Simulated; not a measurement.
# NbN/AlN/TiC: predicting the conductance of a thicker barrier

Set-up. Plane waves with PAW datasets, PBE. Interfaces are relaxed in a short slab (with D3(BJ) where the barrier is layered), set between ideal electrode layers that go on as semi-infinite leads, and the zero-bias conductance G at 300 K comes from T(E) on a typed mesh. The error is the largest of the program's estimates from energy step, mesh, the leads' potential steps and neutrality; its separate bound for narrow resonances between the energies solved isn't counted and can be far larger. The lower electrode is NbN (rock salt 111), the upper TiC (rock salt 111) and the barrier AlN (wurtzite 0001), on a net of side 3.125 Å; d is the distance between the electrodes' last planes.

The runs shown:

```tsv
planes in the barrier	d (Å)	G (S/m²)	error (%)	lead step (meV)
4	6.67	6.48e13	26	33
8	11.73	1.22e12	71	32
12	16.80	2.62e10	70	31
```

Q: A further run has 16 planes, d = 21.87 Å. Fit G ∝ exp(−βd) to the rows shown and predict its conductance.

Working: Take y = ln G: 31.80, 27.83 and 23.99. The means are d = 11.73 Å and y = 27.87; Σ(Δd Δy) = −39.58 and Σ(Δd)² = 51.31, so the slope is −0.771 Å⁻¹ (β = 0.771 Å⁻¹). At d = 21.87 Å, y = 27.87 − 0.771 × 10.14 = 20.05, or G = 5.12e8 S/m².

What the calculation gave: The run gave 4.60e8 S/m², with an error estimate of 93 % and a lead step of 31 meV. The prediction is 1.11 times that, too high by 11 %. That lies within the runs' own error estimates, carried through the fit.

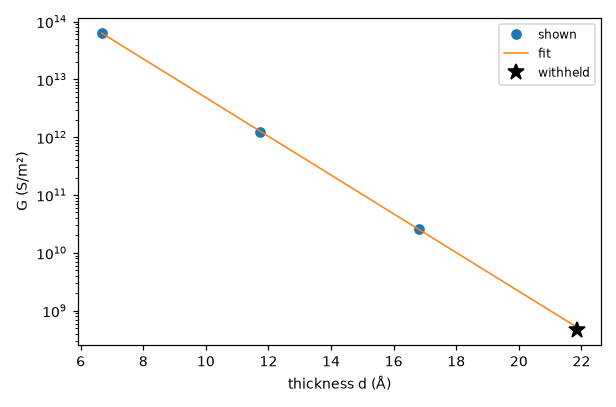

Fit and withheld run.

**Limits.** The interfaces are ideal, one cell wide, strained to a common net and relaxed from one registry with their symmetry kept. PBE's gaps are too small, so true decay constants are likely larger where the Fermi level lies deep in a gap. No spin-orbit coupling, phonons, disorder or image charges enter. The rows shown are chosen by tests on error estimates (under 100 to 120 %), lead steps (under 150 meV, though the program warns over 25), intact interfaces and, for fits, a steady trend in the rows shown; the data set holds 414 series of this kind, and not all pass.

Wall times in the study that this comes from, which may hold more runs than are used here (PBE, cutoff 420 eV), all on 4 threads of Arm Neoverse N1, shared host:

| run | formula | atoms | k-mesh | wall time |
| --- | --- | --- | --- | --- |
| cell relaxation | NbN | 6 | 12×12×4 | 10 s |
| cell relaxation | TiC | 6 | 12×12×4 | 9.5 s |
| relaxation of atoms | TiNbAl2CN3 | 16 | 8×8×1 | 93 s |
| SCF and transmission | Ti7Nb8Al2C8N9 | 34 | 12×12×1 | 5.5 min |
| SCF and transmission | Ti7Nb8Al4C8N11 | 38 | 12×12×1 | 6.9 min |
| SCF and transmission | Ti7Nb8Al6C8N13 | 42 | 12×12×1 | 7.6 min |
| SCF and transmission | Ti7Nb8Al8C8N15 | 46 | 12×12×1 | 8.8 min |

[Logs are printed without paths, hosts, clocks, repeated set-up lines and the standing remarks that a program may print on its own settings, such as how far it seeks lower states.]
